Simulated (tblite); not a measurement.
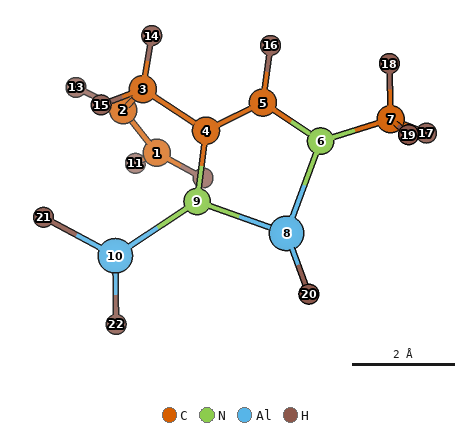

Fig. 1: The input geometry (ball-and-stick view, seen at an oblique angle; atoms are numbered from 1 in the order of the input). Sticks mark near contacts.

## Geometry relaxation, with input and output: C6H12Al2N2 (part 1 of 3)

The run: geometry relaxation of C6H12Al2N2, SMILES C=CCC1=C[N](C)[AlH][N]1[AlH2]. Method and program: GFN2-xTB geometry optimisation, gas phase (tblite 0.8.0).

It belongs to a series of runs on one base structure; here: H on C replaced by allyl.

The program's output
```
step      E/eV     max force
  0    -732.56287    6.891
  1    -732.99853    4.597
  2    -733.33500    1.786
  3    -733.52543    1.763
  4    -733.62829    1.305
  5    -733.76646    0.827
  6    -733.80285    0.393
  7    -733.82587    0.418
  8    -733.84291    0.407
  9    -733.85799    0.284
 10    -733.86893    0.255
 11    -733.87878    0.312
 12    -733.88770    0.302
 13    -733.89654    0.270
 14    -733.90479    0.285
 15    -733.91305    0.256
 16    -733.92237    0.334
 17    -733.93273    0.295
 18    -733.94228    0.184
 19    -733.94990    0.181
 20    -733.95633    0.180
 21    -733.96348    0.208
 22    -733.97291    0.272
 23    -733.98505    0.323
 24    -733.99891    0.276
 25    -734.01330    0.330
 26    -734.02532    0.239
 27    -734.03358    0.250
 28    -734.04094    0.220
 29    -734.04727    0.187
 30    -734.05235    0.197
 31    -734.05694    0.151
 32    -734.06169    0.165
 33    -734.06691    0.198
 34    -734.07227    0.211
 35    -734.07665    0.142
 36    -734.07969    0.143
 37    -734.08242    0.127
 38    -734.08584    0.173
 39    -734.09031    0.166
 40    -734.09304    0.102
 41    -734.09475    0.101
 42    -734.09601    0.078
 43    -734.09718    0.080
 44    -734.09829    0.071
 45    -734.09941    0.090
 46    -734.10072    0.095
 47    -734.10225    0.092
 48    -734.10379    0.094
 49    -734.10514    0.096
 50    -734.10657    0.109
 51    -734.10851    0.135
 52    -734.11133    0.159
 53    -734.11513    0.161
 54    -734.11950    0.160
 55    -734.12353    0.140
 56    -734.12674    0.107
 57    -734.12954    0.104
 58    -734.13226    0.102
 59    -734.13475    0.129
 60    -734.13654    0.109
 61    -734.13156    0.320
 62    -734.13845    0.059
 63    -734.13897    0.053
 64    -734.14029    0.064
 65    -734.14079    0.067
 66    -734.14198    0.058
 67    -734.14259    0.054
 68    -734.14315    0.055
 69    -734.14369    0.048
 70    -734.14437    0.052
 71    -734.14490    0.056
 72    -734.14524    0.050
 73    -734.14552    0.043
 74    -734.14591    0.047
 75    -734.14644    0.049
 76    -734.14691    0.042
 77    -734.14719    0.040
 78    -734.14737    0.033
 79    -734.14759    0.033
 80    -734.14785    0.040
 81    -734.14810    0.038
 82    -734.14828    0.026
 83    -734.14842    0.027
 84    -734.14856    0.027
 85    -734.14871    0.025
 86    -734.14882    0.022
 87    -734.14893    0.022
 88    -734.14904    0.024
 89    -734.14916    0.022
 90    -734.14925    0.023
 91    -734.14933    0.025
 92    -734.14940    0.024
 93    -734.14949    0.025
 94    -734.14961    0.024
 95    -734.14971    0.022
 96    -734.14980    0.021
 97    -734.14988    0.024
 98    -734.14998    0.024
 99    -734.15010    0.024
100    -734.15021    0.020
101    -734.15030    0.020
102    -734.15040    0.025
103    -734.15053    0.035
104    -734.15071    0.036
105    -734.15086    0.025
106    -734.15094    0.030
107    -734.15099    0.014
108    -734.15102    0.013
109    -734.15105    0.009
```

Trajectory as extended XYZ (Å, eV, eV/Å), 22 of the 110 frames kept, from step=0 to step=109
```
22
Properties=species:S:1:pos:R:3:forces:R:3 step=0 energy=-732.56287
C    -2.2799    0.8728   -0.7689   -1.4000   0.5230  -0.9610
C    -2.4566    0.4224    0.4489   -0.8270   0.0370   1.0900
C    -1.3950   -0.1127    1.3436    0.7320  -0.7140  -1.3680
C    -0.0865   -0.1434    0.5372   -4.2380  -3.0610  -0.3030
C     0.9001    0.5808    0.8485    4.8350   4.3660   2.2470
N     2.1049    0.5385    0.1069    0.4430  -1.5750  -2.2550
C     3.3501    1.2955    0.2833   -0.8940   0.2280   1.1820
Al    1.7670   -0.8022   -1.2493   -1.0590   0.6080   2.2550
N    -0.0133   -1.0602   -0.5387    0.3230  -1.6100  -1.6680
Al   -1.3591   -2.3019   -1.1789    0.0730   2.0860   1.0650
H    -3.1741    1.2356   -1.3078    0.7080  -0.1940   0.1640
H    -1.3582    0.9353   -1.2964    0.3650   0.0470  -0.0360
H    -3.4822    0.4374    0.8634    0.5950  -0.0640  -0.1320
H    -1.2574    0.4131    2.2736   -0.0980   0.3670   0.1770
H    -1.6667   -1.1527    1.5667    0.0190  -0.0490   0.1070
H     0.8593    1.3146    1.7209    0.1310  -0.8570  -1.1120
H     3.4927    2.0795   -0.4801    0.0710  -0.5250   0.0510
H     3.2543    1.8168    1.2404    0.1240   0.1990   0.1480
H     4.2333    0.6345    0.3977   -0.4990   0.2620  -0.4850
H     2.7328   -1.7909   -1.9692   -0.2460   0.3470  -0.0230
H    -2.4761   -2.7839   -0.1241    0.5370  -0.2180  -0.4780
H    -1.6998   -2.4095   -2.7186    0.3050  -0.2030   0.3350
22
Properties=species:S:1:pos:R:3:forces:R:3 step=5 energy=-733.76646
C    -2.3278    0.8760   -0.7889   -0.1270  -0.1710   0.2280
C    -2.4740    0.4313    0.4552    0.0220  -0.1790  -0.3400
C    -1.3688   -0.1476    1.2878    0.0210  -0.0750  -0.0970
C    -0.0604   -0.2128    0.5398   -0.2740   0.1260   0.1460
C     0.9785    0.5962    0.8115   -0.2880   0.0060   0.3080
N     2.1407    0.4962    0.0237   -0.1610   0.0050   0.1490
C     3.3003    1.2982    0.3258    0.2410   0.1690   0.0480
Al    1.7147   -0.8438   -1.0992    0.6550  -0.3990  -0.3100
N     0.0221   -1.1306   -0.5825   -0.2170   0.0380   0.3870
Al   -1.4121   -2.0939   -1.1161   -0.4800   0.0860  -0.3440
H    -3.1702    1.2500   -1.3392   -0.0900   0.1050  -0.1020
H    -1.3690    0.9390   -1.2700    0.1000   0.0430  -0.0330
H    -3.4702    0.4295    0.8876    0.1390  -0.0360   0.1290
H    -1.2695    0.4188    2.2188    0.0990   0.0640  -0.0910
H    -1.6742   -1.1689    1.5758    0.0450   0.0430  -0.1120
H     0.9145    1.2913    1.6525    0.2700  -0.1200  -0.3470
H     3.4909    2.0226   -0.4622   -0.0910   0.3250  -0.1440
H     3.2344    1.8344    1.2785   -0.2180  -0.1550  -0.0740
H     4.1807    0.6635    0.3538    0.2230  -0.1810   0.1510
H     2.6598   -1.7053   -1.9394   -0.1350   0.1490   0.0210
H    -2.4021   -2.8048   -0.1729    0.0750  -0.0340   0.1330
H    -1.6489   -2.4202   -2.6414    0.1890   0.1890   0.2940
22
Properties=species:S:1:pos:R:3:forces:R:3 step=10 energy=-733.86893
C    -2.3449    0.8589   -0.8063   -0.0120  -0.0940   0.0300
C    -2.4823    0.3938    0.4312    0.0040   0.0630  -0.0220
C    -1.3763   -0.1549    1.2746    0.1060   0.0130  -0.0270
C    -0.0730   -0.2110    0.5436    0.0840  -0.0130  -0.0610
C     0.9741    0.5812    0.8151    0.2030   0.1460   0.0010
N     2.1424    0.4816    0.0231    0.0510  -0.0590   0.0180
C     3.3068    1.3009    0.3197   -0.0860  -0.0310   0.0320
Al    1.7427   -0.8967   -1.0614   -0.0530  -0.2380  -0.0750
N     0.0165   -1.1488   -0.5496    0.0650   0.0300  -0.0100
Al   -1.4811   -2.0104   -1.1213    0.0330   0.0240   0.2080
H    -3.1780    1.2670   -1.3556   -0.0060  -0.0220   0.0070
H    -1.3713    0.9454   -1.2644   -0.0150  -0.0130  -0.0500
H    -3.4493    0.4154    0.9159   -0.1190  -0.0770  -0.0290
H    -1.2608    0.4330    2.1885   -0.0930   0.0330   0.0020
H    -1.6693   -1.1762    1.5608    0.0190  -0.0210   0.0260
H     0.9674    1.3006    1.6203   -0.0260   0.0500   0.0490
H     3.4717    2.0548   -0.4635   -0.0410  -0.0990   0.1390
H     3.1933    1.8148    1.2789   -0.0260  -0.0490  -0.0560
H     4.1945    0.6591    0.3717   -0.0640   0.1790  -0.0120
H     2.6535   -1.6895   -1.9649    0.0370  -0.0430  -0.0890
H    -2.3784   -2.8153   -0.1550   -0.0400   0.0540   0.0800
H    -1.6087   -2.3845   -2.6023   -0.0200   0.1660  -0.1620
22
Properties=species:S:1:pos:R:3:forces:R:3 step=16 energy=-733.92237
C    -2.3588    0.8234   -0.8206    0.0230   0.0510  -0.0280
C    -2.4856    0.3739    0.4246   -0.0280  -0.0570  -0.1190
C    -1.3615   -0.1459    1.2628   -0.1150   0.0480   0.0640
C    -0.0518   -0.1916    0.5452   -0.1070  -0.1000  -0.1070
C     1.0017    0.5918    0.8049    0.0030  -0.1120  -0.0600
N     2.1641    0.4223    0.0228    0.1200   0.0660   0.1010
C     3.2878    1.2887    0.3276    0.0770   0.0130  -0.0150
Al    1.7681   -0.9914   -1.0511   -0.0840   0.2390   0.2170
N     0.0344   -1.1506   -0.5277    0.0010  -0.1200  -0.0760
Al   -1.5055   -1.9632   -1.0823    0.1280   0.0530   0.0550
H    -3.1876    1.2526   -1.3608   -0.0600  -0.1120  -0.0080
H    -1.3876    0.9348   -1.2801    0.0080  -0.0420  -0.0040
H    -3.4612    0.3670    0.9023    0.0490  -0.0340  -0.0320
H    -1.2911    0.4539    2.1708    0.0530   0.0580   0.0860
H    -1.6391   -1.1698    1.5576    0.0430  -0.0360   0.0400
H     0.9982    1.3221    1.6039    0.0420  -0.0050  -0.0790
H     3.4321    2.0595   -0.4365   -0.0960   0.0140  -0.0370
H     3.1420    1.7896    1.2874   -0.0060  -0.0420   0.0070
H     4.2106    0.7097    0.3804    0.0410  -0.0330   0.0070
H     2.6689   -1.7115   -2.0263   -0.0030  -0.0740  -0.0340
H    -2.3883   -2.7901   -0.1020    0.0070   0.0830  -0.0690
H    -1.5998   -2.2557   -2.6037   -0.1010   0.1430   0.0930
22
Properties=species:S:1:pos:R:3:forces:R:3 step=21 energy=-733.96348
C    -2.3671    0.8021   -0.8403   -0.0160  -0.1080  -0.0160
C    -2.4896    0.3394    0.4002    0.0300  -0.0410   0.0720
C    -1.3596   -0.1332    1.2615    0.0680  -0.0660  -0.0820
C    -0.0492   -0.1926    0.5286    0.0930   0.0450   0.1060
C     1.0190    0.5718    0.7859   -0.0410   0.0330   0.0910
N     2.2081    0.3758    0.0523   -0.0700  -0.0770  -0.0340
C     3.2928    1.2874    0.3422   -0.0180  -0.0070   0.0030
Al    1.7999   -1.0239   -1.0157    0.0720  -0.0540  -0.1450
N     0.0618   -1.1797   -0.5170    0.0420   0.0040   0.1200
Al   -1.5007   -1.9223   -1.0423   -0.1040   0.0490  -0.1440
H    -3.2186    1.1927   -1.3758    0.0450  -0.0790  -0.0540
H    -1.3967    0.9122   -1.3021   -0.0340   0.0450  -0.0160
H    -3.4679    0.3092    0.8697    0.0210  -0.0140  -0.0110
H    -1.3037    0.4847    2.1673    0.0870  -0.0400  -0.1850
H    -1.5991   -1.1634    1.5766   -0.0450   0.0590   0.0460
H     1.0274    1.3298    1.5545   -0.0860   0.0520   0.0640
H     3.3684    2.0638   -0.4243    0.0380   0.0700   0.0060
H     3.1098    1.7629    1.3065    0.1560   0.0760   0.0560
H     4.2406    0.7509    0.3830    0.0410   0.0150  -0.0140
H     2.6517   -1.7381   -2.0598   -0.0870   0.0200   0.1280
H    -2.3964   -2.7331   -0.0819   -0.0520  -0.0430   0.0120
H    -1.6411   -2.0770   -2.5698   -0.1420   0.0640  -0.0030
22
Properties=species:S:1:pos:R:3:forces:R:3 step=26 energy=-734.02532
C    -2.3789    0.7171   -0.8808    0.0250  -0.0630  -0.0400
C    -2.4816    0.2703    0.3695    0.0370   0.0110  -0.0740
C    -1.3353   -0.1432    1.2347   -0.0160   0.0800   0.1030
C    -0.0161   -0.2099    0.5295   -0.0460  -0.1310   0.0360
C     1.0445    0.5582    0.8013   -0.0010   0.0270  -0.0540
N     2.2569    0.3220    0.1084    0.0070   0.2020   0.0490
C     3.3063    1.2914    0.3613    0.0490   0.0680   0.0650
Al    1.8330   -1.0481   -0.9941   -0.1050   0.0030   0.1630
N     0.1115   -1.2431   -0.4652   -0.1400   0.0110  -0.1040
Al   -1.5242   -1.8280   -1.0243   -0.0790   0.0370   0.0600
H    -3.2462    1.0515   -1.4277    0.0080  -0.0350  -0.0200
H    -1.4187    0.8999   -1.3414    0.0260  -0.0410   0.0080
H    -3.4648    0.2183    0.8269    0.0720  -0.0850   0.0450
H    -1.2614    0.5262    2.0903   -0.0420   0.1630   0.1250
H    -1.5710   -1.1424    1.6345    0.0170  -0.0230  -0.0440
H     1.0191    1.3673    1.5192   -0.0290  -0.0610   0.0270
H     3.2952    2.0902   -0.3915    0.1070  -0.0610   0.0550
H     3.1641    1.7537    1.3421   -0.0060  -0.0030   0.0150
H     4.2889    0.8154    0.3701   -0.0560  -0.0170  -0.1760
H     2.5955   -1.7864   -2.0513    0.1760  -0.1050  -0.1230
H    -2.4278   -2.6669   -0.0747    0.0570  -0.0140  -0.0670
H    -1.7993   -1.7941   -2.5379   -0.0620   0.0400  -0.0500
22
Properties=species:S:1:pos:R:3:forces:R:3 step=31 energy=-734.05694
C    -2.3728    0.6762   -0.9011    0.0280   0.0180   0.0480
C    -2.4671    0.2520    0.3599   -0.0030   0.0000   0.0490
C    -1.3263   -0.1321    1.2496   -0.0290   0.0110  -0.0350
C    -0.0093   -0.2300    0.5443   -0.0330   0.1140  -0.0340
C     1.0403    0.5606    0.8033   -0.0050  -0.0260   0.0000
N     2.2581    0.3441    0.1185   -0.0230  -0.0600  -0.1120
C     3.3176    1.3042    0.3747   -0.0260  -0.0420  -0.0870
Al    1.8320   -1.0547   -0.9716    0.0250  -0.0240   0.0070
N     0.0954   -1.2511   -0.4704    0.0310   0.1070   0.0010
Al   -1.5580   -1.7941   -1.0290    0.0370   0.0640  -0.0930
H    -3.2468    0.9940   -1.4516    0.0610  -0.0780   0.0170
H    -1.4128    0.8880   -1.3528   -0.0090  -0.0550   0.0070
H    -3.4447    0.1737    0.8258    0.0100  -0.0230  -0.0370
H    -1.2561    0.5694    2.0875   -0.0600  -0.0650  -0.0250
H    -1.5683   -1.1318    1.6493    0.0090   0.0910   0.0710
H     0.9956    1.3615    1.5289    0.0170  -0.0360   0.0380
H     3.3112    2.1012   -0.3740   -0.0170   0.1220   0.0000
H     3.2008    1.7587    1.3628    0.0220  -0.0780  -0.0220
H     4.2916    0.8184    0.3226    0.0050  -0.0670   0.0280
H     2.6100   -1.8105   -2.0425    0.0070   0.0680   0.1350
H    -2.4272   -2.6634   -0.0938   -0.0260  -0.0700   0.0250
H    -1.8736   -1.7150   -2.5410   -0.0200   0.0270   0.0190
22
Properties=species:S:1:pos:R:3:forces:R:3 step=36 energy=-734.07969
C    -2.3557    0.6526   -0.8992   -0.0330  -0.0610  -0.0200
C    -2.4604    0.2435    0.3651   -0.0490  -0.0320  -0.0140
C    -1.3266   -0.1157    1.2606    0.0260  -0.0260   0.0090
C    -0.0184   -0.2087    0.5387    0.0230  -0.0030   0.0250
C     1.0402    0.5645    0.8056    0.0000   0.0700   0.0110
N     2.2458    0.3668    0.0926   -0.0290   0.0400   0.0110
C     3.3229    1.3041    0.3554    0.0010  -0.0090   0.0370
Al    1.8289   -1.0584   -0.9524   -0.0240   0.0260  -0.0400
N     0.0791   -1.2151   -0.4908   -0.0410   0.0140  -0.0200
Al   -1.5730   -1.7678   -1.0511   -0.0480  -0.0600   0.0490
H    -3.2298    0.9297   -1.4636   -0.0430   0.0150  -0.0500
H    -1.3986    0.8597   -1.3566    0.0220   0.0240   0.0490
H    -3.4377    0.1374    0.8182   -0.1080   0.0390  -0.0100
H    -1.2754    0.5887    2.0947    0.0520   0.0460  -0.0160
H    -1.5659   -1.1021    1.6856    0.0310  -0.0550   0.0180
H     0.9877    1.3390    1.5572    0.1310   0.0480   0.0330
H     3.3249    2.1393   -0.3561   -0.0370  -0.0640  -0.0050
H     3.2357    1.7262    1.3601   -0.0250  -0.0590   0.0300
H     4.2835    0.7927    0.2862    0.0080   0.0130  -0.0680
H     2.6393   -1.8095   -1.9866    0.0480  -0.0310   0.0430
H    -2.4235   -2.6825   -0.1146    0.0780   0.0470  -0.0560
H    -1.9336   -1.6650   -2.5498    0.0160   0.0190  -0.0160
22
Properties=species:S:1:pos:R:3:forces:R:3 step=42 energy=-734.09601
C    -2.3591    0.6215   -0.9012   -0.0240   0.0200   0.0160
C    -2.4756    0.2246    0.3680   -0.0100   0.0100  -0.0120
C    -1.3318   -0.1092    1.2692   -0.0150   0.0320  -0.0110
C    -0.0239   -0.1868    0.5429   -0.0210  -0.0030  -0.0170
C     1.0385    0.5844    0.8094    0.0280  -0.0310  -0.0020
N     2.2279    0.3853    0.0725    0.0310   0.0050   0.0640
C     3.3232    1.2954    0.3477    0.0030   0.0050  -0.0030
Al    1.8157   -1.0493   -0.9559   -0.0300   0.0490   0.0020
N     0.0616   -1.1764   -0.5073    0.0060  -0.0040   0.0090
Al   -1.5844   -1.7565   -1.0645    0.0500   0.0590   0.0070
H    -3.2253    0.8882   -1.4860   -0.0070   0.0020   0.0090
H    -1.3931    0.8456   -1.3343   -0.0340   0.0060   0.0210
H    -3.4630    0.1262    0.8059    0.0160  -0.0260   0.0260
H    -1.2724    0.6139    2.0869   -0.0270   0.0250  -0.0010
H    -1.5483   -1.0933    1.7154    0.0050   0.0160  -0.0240
H     1.0333    1.3390    1.5862   -0.0150  -0.0250  -0.0480
H     3.3174    2.1486   -0.3422   -0.0200  -0.0100   0.0520
H     3.2541    1.6781    1.3707    0.0350  -0.0250  -0.0350
H     4.2783    0.7787    0.2368   -0.0410   0.0100  -0.0330
H     2.6792   -1.8207   -1.9255    0.0370  -0.0650  -0.0090
H    -2.3999   -2.6918   -0.1378    0.0060  -0.0350   0.0150
H    -1.9628   -1.6261   -2.5579    0.0270  -0.0160  -0.0270
22
Properties=species:S:1:pos:R:3:forces:R:3 step=47 energy=-734.10225
C    -2.3729    0.6175   -0.8980   -0.0130   0.0130  -0.0050
C    -2.4879    0.2208    0.3712   -0.0060   0.0100   0.0140
C    -1.3359   -0.0950    1.2684   -0.0040  -0.0060  -0.0190
C    -0.0285   -0.1738    0.5393    0.0200   0.0050   0.0090
C     1.0427    0.5816    0.8133   -0.0330   0.0200  -0.0010
N     2.2299    0.3795    0.0803   -0.0050  -0.0390  -0.0490
C     3.3225    1.2899    0.3462    0.0290  -0.0060   0.0020
Al    1.8122   -1.0360   -0.9699    0.0360  -0.0780   0.0020
N     0.0606   -1.1622   -0.5105    0.0080   0.0030  -0.0290
Al   -1.5820   -1.7393   -1.0694   -0.0330  -0.0730  -0.0460
H    -3.2340    0.8750   -1.4938   -0.0230   0.0050   0.0260
H    -1.4026    0.8467   -1.3177   -0.0270   0.0340  -0.0190
H    -3.4715    0.1089    0.8146    0.0120  -0.0150   0.0080
H    -1.2837    0.6359    2.0808    0.0000  -0.0180  -0.0180
H    -1.5399   -1.0810    1.7164   -0.0140   0.0310   0.0140
H     1.0448    1.3369    1.5849   -0.0370   0.0450   0.0470
H     3.3016    2.1573   -0.3212   -0.0410   0.0510  -0.0210
H     3.2793    1.6512    1.3754    0.0340  -0.0120   0.0640
H     4.2692    0.7742    0.1982    0.0800  -0.0100  -0.0270
H     2.7032   -1.8485   -1.8938   -0.0480   0.0150   0.0390
H    -2.3802   -2.7038   -0.1456    0.0310   0.0310  -0.0230
H    -1.9574   -1.6163   -2.5699    0.0330  -0.0060   0.0320
22
Properties=species:S:1:pos:R:3:forces:R:3 step=52 energy=-734.11133
C    -2.4003    0.6148   -0.8962   -0.0050  -0.0010   0.0020
C    -2.5030    0.2142    0.3721    0.0340  -0.0420  -0.0230
C    -1.3385   -0.0781    1.2577    0.0400  -0.0120   0.0380
C    -0.0274   -0.1618    0.5308   -0.0370   0.0130  -0.0330
C     1.0468    0.5866    0.8146    0.0260   0.0140  -0.0160
N     2.2413    0.3640    0.0906   -0.0090   0.0830   0.0650
C     3.3359    1.2819    0.3469   -0.0280  -0.0010  -0.0050
Al    1.8178   -1.0483   -0.9649    0.0100   0.0380   0.1540
N     0.0622   -1.1480   -0.5238   -0.0370   0.0370   0.0390
Al   -1.5750   -1.7326   -1.0881    0.0590   0.0260   0.0610
H    -3.2651    0.8507   -1.4932   -0.0580   0.0260   0.0090
H    -1.4345    0.8669   -1.3111   -0.0100   0.0360  -0.0420
H    -3.4767    0.0704    0.8266   -0.0150   0.0130  -0.0240
H    -1.2939    0.6634    2.0597    0.0510   0.0290   0.0020
H    -1.5347   -1.0524    1.7290   -0.0020  -0.0460   0.0110
H     1.0384    1.3476    1.5871    0.0310  -0.0670  -0.0760
H     3.2562    2.1785   -0.2847    0.0510  -0.0720   0.0890
H     3.3379    1.6007    1.3966    0.0250  -0.0690  -0.0970
H     4.2851    0.7839    0.1315   -0.0940   0.0950  -0.0190
H     2.7108   -1.8923   -1.8431    0.0160  -0.0410  -0.0440
H    -2.3467   -2.7047   -0.1633   -0.0340  -0.0320   0.0050
H    -1.9470   -1.5859   -2.5756   -0.0120  -0.0260  -0.0940
```

Run time: the GFN2-xTB geometry optimisation behind this (22 atoms in its input) took 2.1 s of wall time on one thread of Arm Neoverse N1, with a peak memory of 0.18 GiB. The host was shared, so the time is rough.
